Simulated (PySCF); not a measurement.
## Run report: OF$_{2}$ (charge +2), geometry relaxation

- system: OF$_{2}$, charge +2
- method: PBE0/def2-TZVP, RKS (PySCF 2.14.0)

The atoms were displaced at random from an optimised geometry. The geometry is that of the parent species in another charge or spin state.

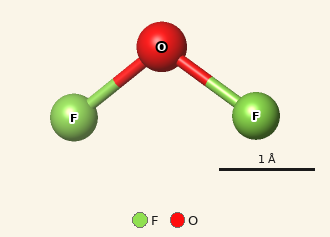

Fig. 1: The starting structure (ball-and-stick view, seen at a tilt). Bond lengths as drawn: F–O 1.26 to 1.31 Å.

### The input (run.py)
```python
import numpy
from pyscf import gto, dft, symm
from pyscf.hessian import thermo
from pyscf.geomopt.geometric_solver import kernel as optimise

mol = gto.M(
    atom='''
F      1.736154    -0.535671     0.922462
O      0.034312     0.908493     0.095163
F     -1.760616    -0.415521    -0.983487
''',
    basis='def2-tzvp',
    verbose=3,
    charge=2,
    unit='bohr',
    max_memory=1860,
)

mf = dft.RKS(mol, xc='pbe0')
mf.grids.level = 4
mf.conv_tol = 1e-10
mf = mf.newton()
converged, mol_eq = optimise(mf, maxsteps=80)
print('converged:', converged)
print(mol_eq.tostring())

mf.reset(mol_eq)
mol = mol_eq
mf.kernel()
etot = mf.e_tot
print('E = %.10f Eh' % etot)
hess = mf.Hessian().kernel()
modes = thermo.harmonic_analysis(mol, hess)
print('frequencies (1/cm)', numpy.round(modes['freq_wavenumber'], 1))
symm.geom.TOLERANCE = 1e-3  # for the symmetry number
th = thermo.thermo(mf, modes['freq_au'], 298.15, 101325)
thermo.dump_thermo(mol, th)
```

Run as:
```bash
OMP_NUM_THREADS=1 python run.py
```

### The program's output
```
#|     Arguments passed to driver run_optimizer():      |#
customengine              <pyscf.geomopt.geometric_solver.PySCFEngine object>
maxiter                   80
----------------------------------------------------------
Custom engine selected.
Bonds will be generated from interatomic distances less than 1.20 times sum of covalent radii
9 internal coordinates being used (instead of 9 Cartesians)
Internal coordinate system (atoms numbered from 1):
Distance 1-2
Distance 2-3
Angle 1-2-3
Translation-X 1-3
Translation-Y 1-3
Translation-Z 1-3
Rotation-A 1-3
Rotation-B 1-3
Rotation-C 1-3
<class 'geometric.internal.Distance'> : 2
<class 'geometric.internal.Angle'> : 1
<class 'geometric.internal.TranslationX'> : 1
<class 'geometric.internal.TranslationY'> : 1
<class 'geometric.internal.TranslationZ'> : 1
<class 'geometric.internal.RotationA'> : 1
<class 'geometric.internal.RotationB'> : 1
<class 'geometric.internal.RotationC'> : 1
> ===== Optimization Info: ====
> Job type: Energy minimization
> Maximum number of optimization cycles: 80
> Initial / maximum trust radius (Angstrom): 0.100 / 0.300
> Convergence Criteria:
> Will converge when all 5 criteria are reached:
>  |Delta-E| < 1.00e-06
>  RMS-Grad  < 3.00e-04
>  Max-Grad  < 4.50e-04
>  RMS-Disp  < 1.20e-03
>  Max-Disp  < 1.80e-03
> === End Optimization Info ===

Geometry optimization cycle 1
Cartesian coordinates (Angstrom)
 Atom        New coordinates             dX        dY        dZ
   F   0.918733  -0.283465   0.488146    0.000000  0.000000  0.000000
   O   0.018157   0.480754   0.050358    0.000000 -0.000000  0.000000
   F  -0.931678  -0.219884  -0.520439    0.000000  0.000000  0.000000
converged SCF energy = -273.120492516511
--------------- SecondOrderRKS_Scanner gradients ---------------
         x                y                z
0 F     0.0183269326    -0.0209584869     0.0085204987
1 O     0.0170811302     0.0521921889     0.0131305053
2 F    -0.0354090046    -0.0312358144    -0.0216475413
----------------------------------------------
cycle 1: E = -273.120492517  dE = -273.12  norm(grad) = 0.0820611
Step    0 : Gradient = 4.738e-02/5.646e-02 (rms/max) Energy = -273.1204925165
Hessian Eigenvalues: 5.00000e-02 5.00000e-02 5.00000e-02 ... 2.50000e-01 6.42118e-01 7.97698e-01

Geometry optimization cycle 2
Cartesian coordinates (Angstrom)
 Atom        New coordinates             dX        dY        dZ
   F   0.913238  -0.272697   0.485855   -0.005495  0.010767 -0.002291
   O   0.010688   0.454960   0.044364   -0.007470 -0.025794 -0.005994
   F  -0.918683  -0.204791  -0.512264    0.012995  0.015093  0.008175
converged SCF energy = -273.124322832865
--------------- SecondOrderRKS_Scanner gradients ---------------
         x                y                z
0 F     0.0048903735    -0.0020811330     0.0025312676
1 O     0.0122247214     0.0124026763     0.0075906198
2 F    -0.0171131896    -0.0103291922    -0.0101138776
----------------------------------------------
cycle 2: E = -273.124322833  dE = -0.00383032  norm(grad) = 0.0299564
Step    1 : Displace = 2.138e-02/2.752e-02 (rms/max) Trust = 1.000e-01 (=) Grad = 1.730e-02/2.240e-02 (rms/max) E (change) = -273.1243228329 (-3.830e-03) Quality = 1.355
Hessian Eigenvalues: 4.99999e-02 5.00000e-02 5.00000e-02 ... 2.77721e-01 3.82269e-01 8.10650e-01

Geometry optimization cycle 3
Cartesian coordinates (Angstrom)
 Atom        New coordinates             dX        dY        dZ
   F   0.897281  -0.274046   0.476880   -0.015957 -0.001349 -0.008974
   O   0.003216   0.454062   0.040105   -0.007472 -0.000898 -0.004259
   F  -0.895342  -0.202176  -0.499420    0.023342  0.002615  0.012843
converged SCF energy = -273.124745659372
--------------- SecondOrderRKS_Scanner gradients ---------------
         x                y                z
0 F    -0.0089593917     0.0027627709    -0.0047015540
1 O     0.0018910790    -0.0034344660     0.0007862345
2 F     0.0070702087     0.0006645406     0.0039220295
----------------------------------------------
cycle 3: E = -273.124745659  dE = -0.000422827  norm(grad) = 0.0138495
Step    2 : Displace = 1.939e-02/2.684e-02 (rms/max) Trust = 1.414e-01 (+) Grad = 7.996e-03/1.049e-02 (rms/max) E (change) = -273.1247456594 (-4.228e-04) Quality = 0.568
Hessian Eigenvalues: 4.99993e-02 5.00000e-02 5.00000e-02 ... 2.86637e-01 5.03938e-01 8.85880e-01

Geometry optimization cycle 4
Cartesian coordinates (Angstrom)
 Atom        New coordinates             dX        dY        dZ
   F   0.907616  -0.271499   0.482669    0.010335  0.002547  0.005788
   O   0.003223   0.448816   0.039692    0.000007 -0.005247 -0.000414
   F  -0.905727  -0.199322  -0.504938   -0.010385  0.002854 -0.005518
converged SCF energy = -273.124898221336
--------------- SecondOrderRKS_Scanner gradients ---------------
         x                y                z
0 F    -0.0010891311     0.0024533854    -0.0004139001
1 O     0.0019911279    -0.0034089585     0.0008424107
2 F    -0.0008984115     0.0009479225    -0.0004191752
----------------------------------------------
cycle 4: E = -273.124898221  dE = -0.000152562  norm(grad) = 0.00505502
Step    3 : Displace = 1.034e-02/1.215e-02 (rms/max) Trust = 1.414e-01 (=) Grad = 2.919e-03/4.037e-03 (rms/max) E (change) = -273.1248982213 (-1.526e-04) Quality = 0.854
Hessian Eigenvalues: 4.99983e-02 5.00000e-02 5.00000e-02 ... 3.18923e-01 6.07015e-01 7.47726e-01

Geometry optimization cycle 5
Cartesian coordinates (Angstrom)
 Atom        New coordinates             dX        dY        dZ
   F   0.906566  -0.272880   0.481907   -0.001050 -0.001381 -0.000761
   O   0.002870   0.451844   0.039656   -0.000354  0.003029 -0.000036
   F  -0.904423  -0.200758  -0.504399    0.001304 -0.001436  0.000539
converged SCF energy = -273.124913055081
--------------- SecondOrderRKS_Scanner gradients ---------------
         x                y                z
0 F    -0.0006544690     0.0004415769    -0.0003219518
1 O     0.0015113692     0.0002368322     0.0008440747
2 F    -0.0008537600    -0.0006859472    -0.0005136087
----------------------------------------------
cycle 5: E = -273.124913055  dE = -1.48337e-05  norm(grad) = 0.00228976
Step    4 : Displace = 2.372e-03/2.971e-03 (rms/max) Trust = 2.000e-01 (+) Grad = 1.322e-03/1.747e-03 (rms/max) E (change) = -273.1249130551 (-1.483e-05) Quality = 0.997
Hessian Eigenvalues: 4.99761e-02 5.00000e-02 5.00000e-02 ... 4.42024e-01 4.70063e-01 6.99884e-01

Geometry optimization cycle 6
Cartesian coordinates (Angstrom)
 Atom        New coordinates             dX        dY        dZ
   F   0.906702  -0.272818   0.481874    0.000136  0.000062 -0.000033
   O   0.002061   0.451840   0.039134   -0.000809 -0.000004 -0.000522
   F  -0.903868  -0.200531  -0.504167    0.000554  0.000228  0.000232
converged SCF energy = -273.124915867003
--------------- SecondOrderRKS_Scanner gradients ---------------
         x                y                z
0 F    -0.0003553789     0.0001819610    -0.0001769856
1 O     0.0003889692    -0.0000763311     0.0002068711
2 F    -0.0000303475    -0.0001131862    -0.0000213043
----------------------------------------------
cycle 6: E = -273.124915867  dE = -2.81192e-06  norm(grad) = 0.000636265
Step    5 : Displace = 6.396e-04/8.032e-04 (rms/max) Trust = 2.828e-01 (+) Grad = 3.673e-04/4.471e-04 (rms/max) E (change) = -273.1249158670 (-2.812e-06) Quality = 1.208
Hessian Eigenvalues: 4.97614e-02 5.00000e-02 5.00000e-02 ... 3.62928e-01 4.58819e-01 6.98680e-01

Geometry optimization cycle 7
Cartesian coordinates (Angstrom)
 Atom        New coordinates             dX        dY        dZ
   F   0.906996  -0.272564   0.481921    0.000294  0.000254  0.000047
   O   0.001689   0.451902   0.038843   -0.000372  0.000062 -0.000291
   F  -0.903934  -0.200514  -0.504303   -0.000065  0.000017 -0.000136
converged SCF energy = -273.124916136359
--------------- SecondOrderRKS_Scanner gradients ---------------
         x                y                z
0 F    -0.0000252157     0.0000042648    -0.0000091426
1 O     0.0000111177    -0.0000196500     0.0000042230
2 F     0.0000174421     0.0000078290     0.0000135698
----------------------------------------------
cycle 7: E = -273.124916136  dE = -2.69355e-07  norm(grad) = 4.26008e-05
```

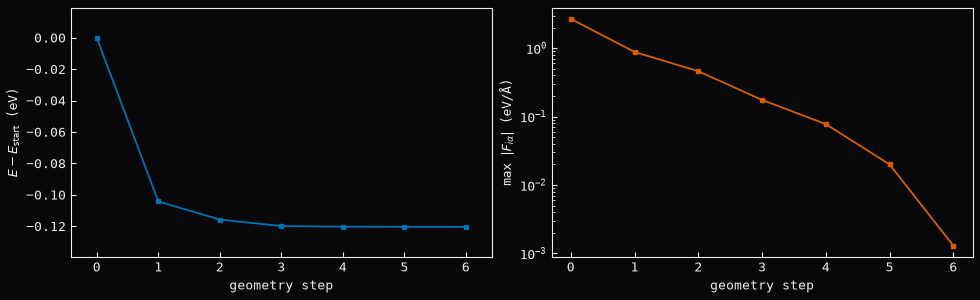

Fig. 2: Progress of the relaxation, step by step (steps are counted from 0).

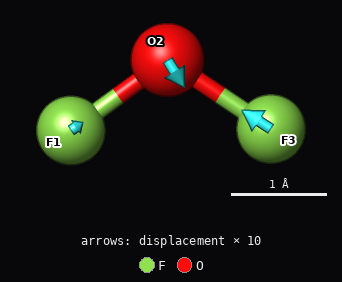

Fig. 3: The starting structure with the displacements as teal arrows, magnified 10 times (ball-and-stick view, seen at an oblique angle). The two geometries are laid on each other by the best rigid fit. F3 moves most after the best rigid fit: 0.038 Å. Largest moves by element: F 0.038 Å, O 0.035 Å. Among the contacts that change: O2–F3 1.311 → 1.241 Å, F1–O2 1.260 → 1.241 Å. Among the angles that change: F1–O2–F3 110.2° → 112.4°. After 6 geometry steps the energy has fallen by 0.120 eV. Largest force component: 2.7 eV/Å at the start, 0.0013 eV/Å at the end. (Atoms are counted from 1 in the order of the input.)

```
Step    6 : Displace = 2.613e-04/3.348e-04 (rms/max) Trust = 3.000e-01 (+) Grad = 2.460e-05/2.716e-05 (rms/max) E (change) = -273.1249161364 (-2.694e-07) Quality = 1.045
Hessian Eigenvalues: 4.97614e-02 5.00000e-02 5.00000e-02 ... 3.62928e-01 4.58819e-01 6.98680e-01
Converged! =D

converged: True
F           0.90699602       -0.27256355        0.48192097
O           0.00168933        0.45190189        0.03884324
F          -0.90393351       -0.20051385       -0.50430260
converged SCF energy = -273.124916136356
E = -273.1249161364 Eh
frequencies (1/cm) [ 674.7 1147.4 1240.1]
temperature 298.1500 [K]
pressure 101325.00 [Pa]
Rotational constants [GHz] 94.21421 12.49673 11.03326
Symmetry number 2
Zero-point energy (ZPE) 0.00698 [Eh]   18316.168 [J/mol]
                           tot       elec      trans        rot        vib
Entropy [J/mol/K]       241.290      0.000    158.494     81.022      1.773
Cv [J/mol/K]             30.384      0.000     12.472     12.472      5.441
Cp [J/mol/K]             38.698      0.000     20.786     12.472      5.441
Internal energy [J/mol]                      3718.434   3718.434  18731.452
Internal energy [Eh]   -273.11495  -273.12492
Enthalpy [J/mol]                             6197.391   3718.434  18731.452
Enthalpy [Eh]          -273.11400
Gibbs free energy [J/mol]                  -41057.663 -20438.260  18202.701
Gibbs free energy [Eh] -273.14141
```

### Trajectory as extended XYZ (Å, eV, eV/Å), 7 frames, from step=0 to step=6
```
3
Properties=species:S:1:pos:R:3:forces:R:3 step=0 energy=-7431.98721
F     0.9187   -0.2835    0.4881   -0.9424   1.0777  -0.4381
O     0.0182    0.4808    0.0504   -0.8783  -2.6838  -0.6752
F    -0.9317   -0.2199   -0.5204    1.8208   1.6062   1.1132
3
Properties=species:S:1:pos:R:3:forces:R:3 step=1 energy=-7432.09144
F     0.9132   -0.2727    0.4859   -0.2515   0.1070  -0.1302
O     0.0107    0.4550    0.0444   -0.6286  -0.6378  -0.3903
F    -0.9187   -0.2048   -0.5123    0.8800   0.5311   0.5201
3
Properties=species:S:1:pos:R:3:forces:R:3 step=2 energy=-7432.10295
F     0.8973   -0.2740    0.4769    0.4607  -0.1421   0.2418
O     0.0032    0.4541    0.0401   -0.0972   0.1766  -0.0404
F    -0.8953   -0.2022   -0.4994   -0.3636  -0.0342  -0.2017
3
Properties=species:S:1:pos:R:3:forces:R:3 step=3 energy=-7432.10710
F     0.9076   -0.2715    0.4827    0.0560  -0.1262   0.0213
O     0.0032    0.4488    0.0397   -0.1024   0.1753  -0.0433
F    -0.9057   -0.1993   -0.5049    0.0462  -0.0487   0.0216
3
Properties=species:S:1:pos:R:3:forces:R:3 step=4 energy=-7432.10750
F     0.9066   -0.2729    0.4819    0.0337  -0.0227   0.0166
O     0.0029    0.4518    0.0397   -0.0777  -0.0122  -0.0434
F    -0.9044   -0.2008   -0.5044    0.0439   0.0353   0.0264
3
Properties=species:S:1:pos:R:3:forces:R:3 step=5 energy=-7432.10758
F     0.9067   -0.2728    0.4819    0.0183  -0.0094   0.0091
O     0.0021    0.4518    0.0391   -0.0200   0.0039  -0.0106
F    -0.9039   -0.2005   -0.5042    0.0016   0.0058   0.0011
3
Properties=species:S:1:pos:R:3:forces:R:3 step=6 energy=-7432.10759
F     0.9070   -0.2726    0.4819    0.0013  -0.0002   0.0005
O     0.0017    0.4519    0.0388   -0.0006   0.0010  -0.0002
F    -0.9039   -0.2005   -0.5043   -0.0009  -0.0004  -0.0007
```

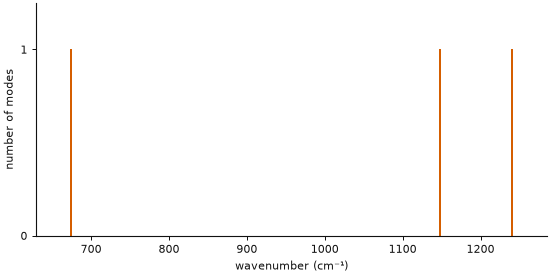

Fig. 4: Harmonic vibrational wavenumbers from the force constants; neighbouring modes closer than 3 cm⁻¹ are counted in one stick. 3 modes from 675 to 1240 cm⁻¹, none imaginary.

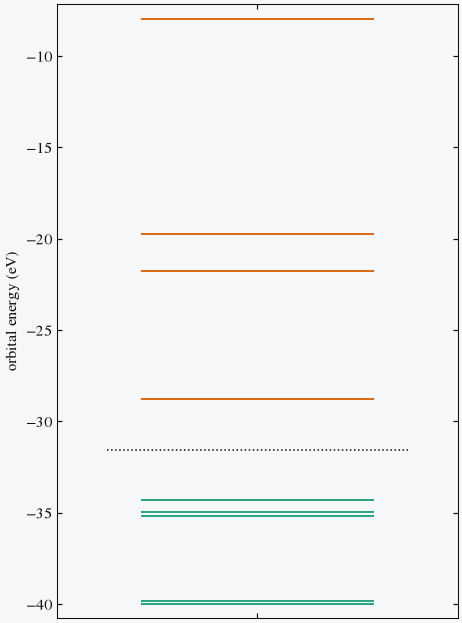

Fig. 5: Orbital energies near the frontier; the dotted line parts filled from empty levels, and levels within 0.02 eV of each other stand side by side. Highest filled −34.33 eV, lowest empty −28.77 eV, 5.56 eV apart.

### Summary

| quantity | value |
| --- | --- |
| outcome | converged |
| total energy | −273.124916 hartree |
| basis functions | 93 |
| HOMO | −34.33 eV |
| LUMO | −28.77 eV |
| zero-point energy | 0.006976 hartree |
| wavenumbers, lowest and highest | 675 and 1240 cm⁻¹ |
| hardware | 1 thread of Arm Neoverse V1, 24 GiB of memory available, shared host |
| wall time | 3.3 min |
| peak memory | 1.3 GiB |

The record of the run, not the program, notes: dipole of an ion depends on the origin.
